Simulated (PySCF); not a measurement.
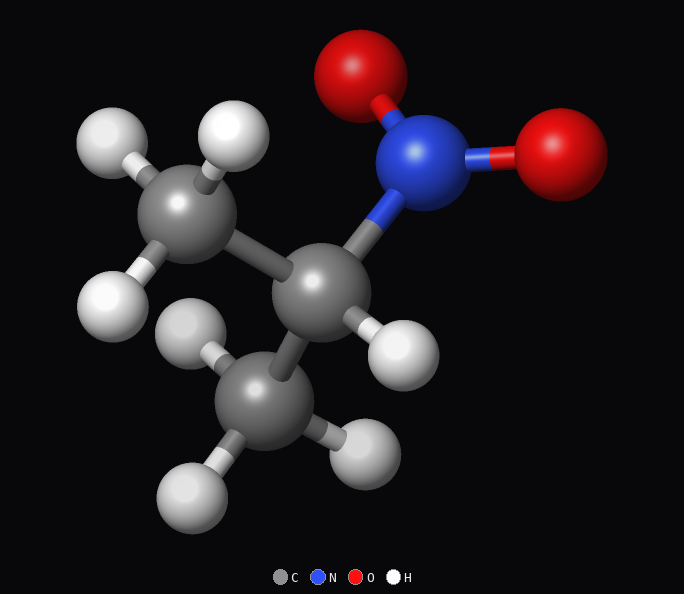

A ball-and-stick model of a molecule. Every bond is drawn as one stick, whatever its order.

The geometry was computed by an optimisation with PBE0-D3(BJ)/def2-SVP. No frequency run is at hand to confirm it as a minimum.

> Which formula does it have?

C3H7NO2, 13 atoms: 3 carbon, 7 hydrogen, 1 nitrogen and 2 oxygen.

> Describe its rings.

It has no ring.

> Write the SMILES.

CC(C)[N+](=O)[O-]

More results for the same structure follow; atom numbers are the same in all pictures, views and colours differ.

### Shape

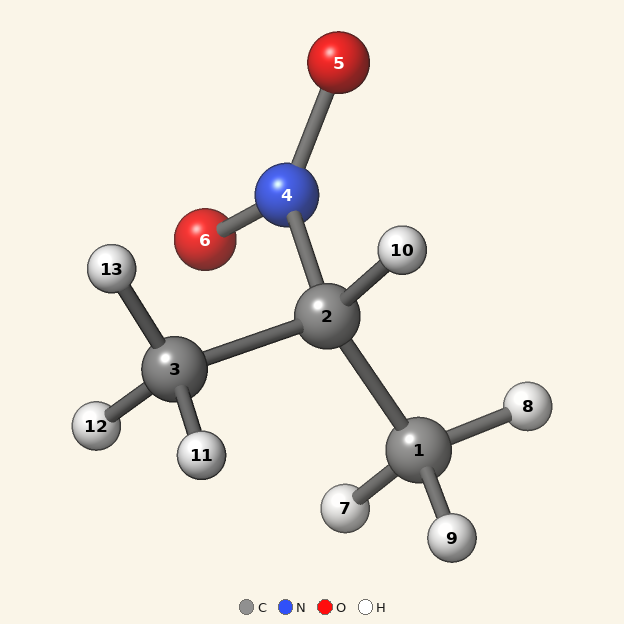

No frequency run is at hand to confirm it as a minimum.

Give the bond lengths.

```tsv
bond	length (Å)	order
C1–C2	1.516	single
C1–H7	1.099	single
C1–H8	1.100	single
C1–H9	1.099	single
C2–C3	1.517	single
C2–N4	1.511	single
C2–H10	1.097	single
C3–H11	1.099	single
C3–H12	1.099	single
C3–H13	1.100	single
N4–O5	1.208	delocalised
N4–O6	1.209	delocalised
```

### Core levels

No frequency run is at hand to confirm it as a minimum. Method: delta-SCF UKS SCAN, pcX-2 on the ionised atom, pcseg-1 elsewhere, spin-free X2C (PySCF 2.14.0).

Give the core-electron binding energies (to vacuum) of C1 1s, C2 1s, N4 1s, O5 1s.

```json
{"atom": "C1", "level": "1s", "binding energy (eV)": "291.4"}
{"atom": "C2", "level": "1s", "binding energy (eV)": "292.4"}
{"atom": "N4", "level": "1s", "binding energy (eV)": "411.7"}
{"atom": "O5", "level": "1s", "binding energy (eV)": "538.9"}
```

### Charges

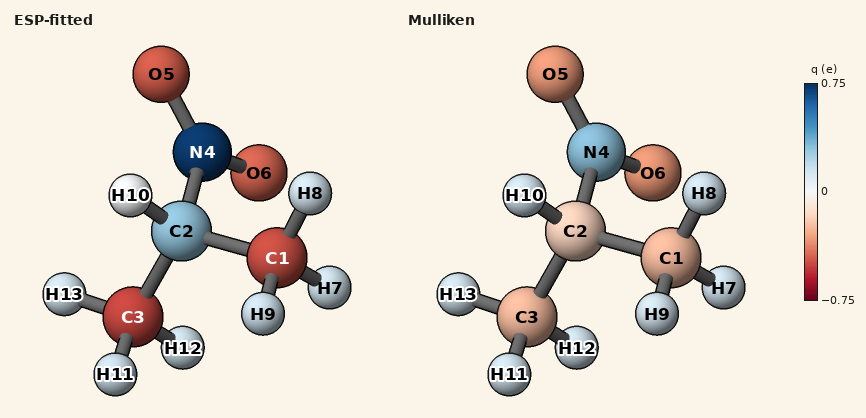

Atomic charges of one calculation by 2 schemes, on one colour scale. No frequency run is at hand to confirm it as a minimum. Computed with PBE0/pcSseg-1 (PySCF 2.14.0).

> Which scheme gives the most polar picture (largest mean size of the charges)?

The ESP-fitted charges are the largest in size here.

> On which atom do the schemes disagree most?

On C2 (from −0.16 to 0.29 e).

List the charges (e), one line for each set of equivalent atoms. Atoms whose distances differ by more than 0.02 Å in this geometry are listed apart.

```
   atom  ESP-fitted  Mulliken
 C1, C3       −0.48     −0.23
     C2        0.29     −0.16
     N4        0.71      0.31
     O5       −0.45     −0.31
     O6       −0.43     −0.32
H7, H12        0.14      0.14
     H8        0.13      0.14
H9, H11        0.15      0.13
    H10        0.01      0.14
    H13        0.13      0.14
```

### NMR shielding

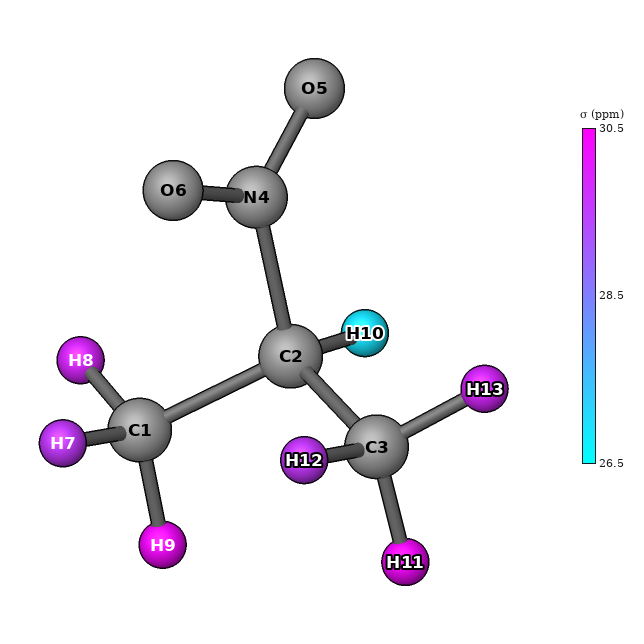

Atoms are coloured by their isotropic NMR shieldings (H only, the others grey). No frequency run is at hand to confirm it as a minimum. Level of theory: GIAO ωB97X-D/pcSseg-2 NMR shielding, non-relativistic, gas phase (PySCF 2.14.0).

> Which H atom is the most shielded (lowest chemical shift)?

H9, H11 (30.35 to 30.36 ppm).

> Which H atom is the least shielded (highest chemical shift)?

H10 (26.90 ppm).

> How wide is the range of H shifts?

3.46 ppm.

Give the isotropic NMR shieldings of the H atoms atom by atom.

| atom | σ (ppm) |
| --- | --- |
| H7 | 29.59 |
| H8 | 29.91 |
| H9 | 30.36 |
| H10 | 26.90 |
| H11 | 30.35 |
| H12 | 29.62 |
| H13 | 29.89 |

### Excitation

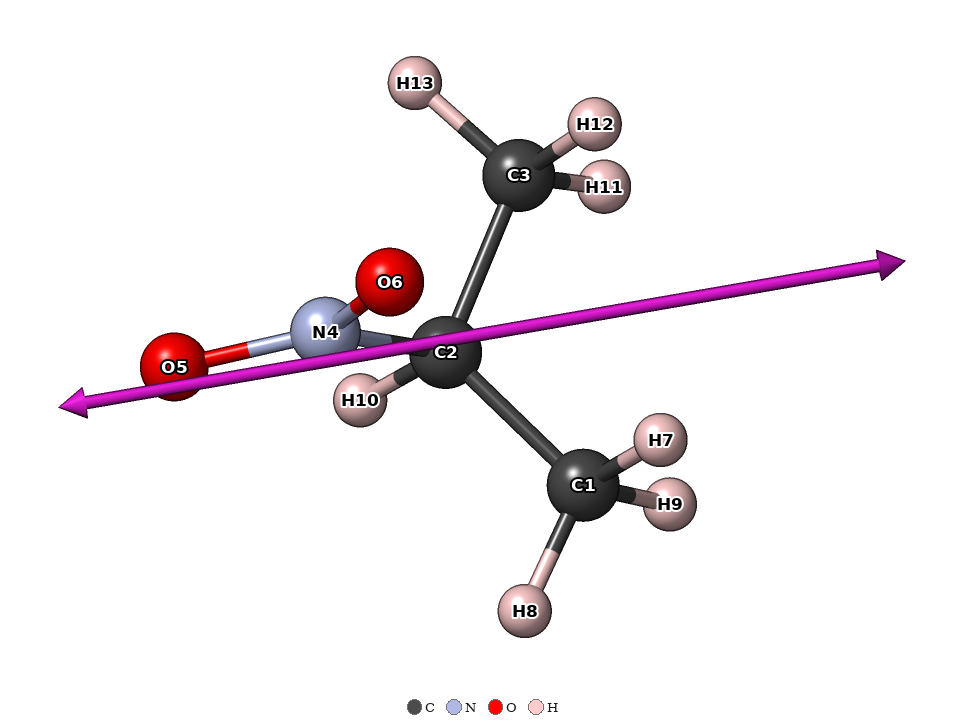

The double arrow shows the direction of the transition dipole to excited singlet state 5 (its length means nothing). No frequency run is at hand to confirm it as a minimum. Method: TDDFT B3LYP/def2-SVPD, vertical, gas phase, core orbitals frozen in the response (PySCF 2.14.0).

> Give its energy, strength and character.

7.29 eV (170 nm), oscillator strength 0.040, mainly HOMO−4 → LUMO (weight 0.92); transition dipole 1.21 D.

Mulliken values depend strongly on the basis set and can even reverse the polarity of a bond.

Timing: 5 timed runs behind this (inputs of 13 atoms) took 24 s to 5.1 min of wall time each (median 54 s), on one thread (processor not recorded). Of these: PBE0/pcSseg-1 NMR shielding, 24 s; PBE0-D3(BJ)/def2-SVP geometry optimisation, 43 s; wB97X-D/pcSseg-2 NMR shielding, 2.2 min; TDDFT B3LYP/def2-SVPD, 5.1 min. This isn't a like-for-like benchmark.
